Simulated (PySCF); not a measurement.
## Electronic structure of C₈H₆O₃SW (WCp(SH)(CO)3) in real space

Input file:

```
{"job": {"kind": "uv", "xc": "B3LYP", "basis": "def2-SVPD", "ip": false, "nstates": 10}, "charge": 0, "multiplicity": 1}
W     -0.119605     0.130767    -0.497440
C     -0.806532     0.514603     1.682340
C      0.525675     1.021083     1.614903
C      1.391811    -0.078822     1.385818
C      0.616897    -1.262619     1.292110
C     -0.749818    -0.899214     1.480438
H     -1.701517     1.096155     1.897740
H      0.827275     2.059462     1.740607
H      2.467406    -0.012614     1.238104
H      0.999264    -2.268787     1.128897
H     -1.594485    -1.585607     1.512243
S      2.050391     0.516808    -1.727864
H      2.374859    -0.741551    -2.101548
C     -0.370913     1.860967    -1.483777
O     -0.524848     2.870706    -2.004763
C     -2.036325     0.087797    -1.055697
O     -3.136055     0.061779    -1.389947
C     -0.139660    -1.266824    -1.924206
O     -0.136557    -2.110627    -2.703337
```

Run with:

```sh
OMP_NUM_THREADS=2 python probes_run.py task.json out
```

Geometry: PBE0-D3(BJ)/def2-SVP; core potentials replace the inner electrons of W.

Computed with B3LYP/def2-SVPD, SCF density, gas phase, scalar-relativistic core potentials on the heavy atoms (PySCF 2.14.0).

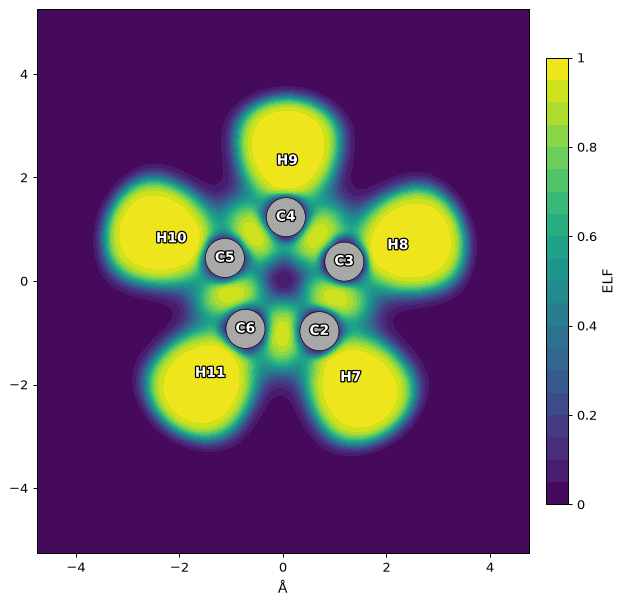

Figure 1. Electron localisation function on the plane of atoms C4, C5 and H10. Grey discs cover the atomic cores.

> What do the fields say about this system?

- The plane passes through C and H nuclei.
- C–C (1.42 Å): the ELF peaks at about 0.95 between the atoms, as expected for localised, covalent bonding.
- C–H (1.09 Å): the ELF climbs to about 1 towards the hydrogen, as it does in any bond to H (a covalent bond by its length).

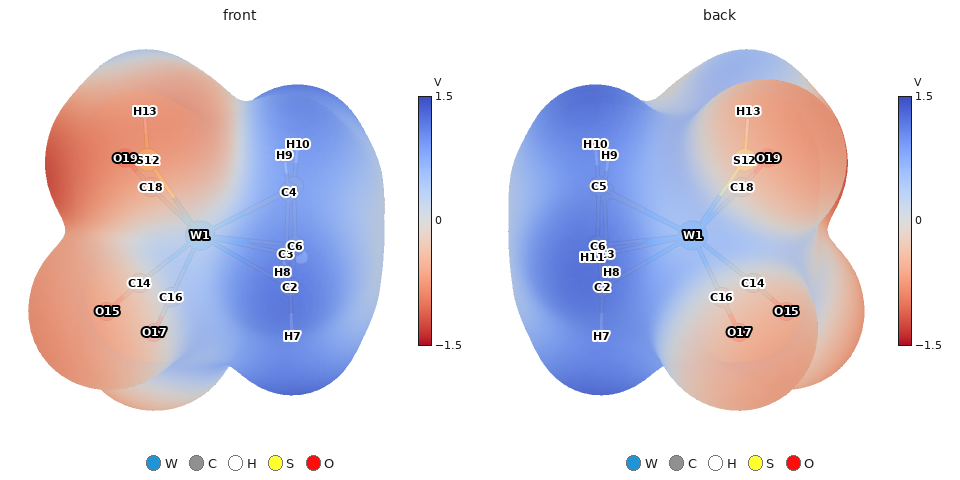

Figure 2. The molecular electrostatic potential painted on the density surface at 0.001 e/bohr³, seen from the front and from behind; red is negative and blue positive.

> Describe the electrostatic potential map.

The most negative region (about −1.2 V) lies over S12, the most positive (about +1.2 V) over H7, H10 and H11.

> How polar is the molecule by this calculation?

Its dipole moment is 5.10 D.

Cost: the TDDFT B3LYP/def2-SVPD run behind this (19 atoms in its input) took 2.1 min on 2 threads of Intel Xeon Platinum 8375C, with a peak memory of 2.2 GiB. The host was shared with other jobs, which can slow a run.
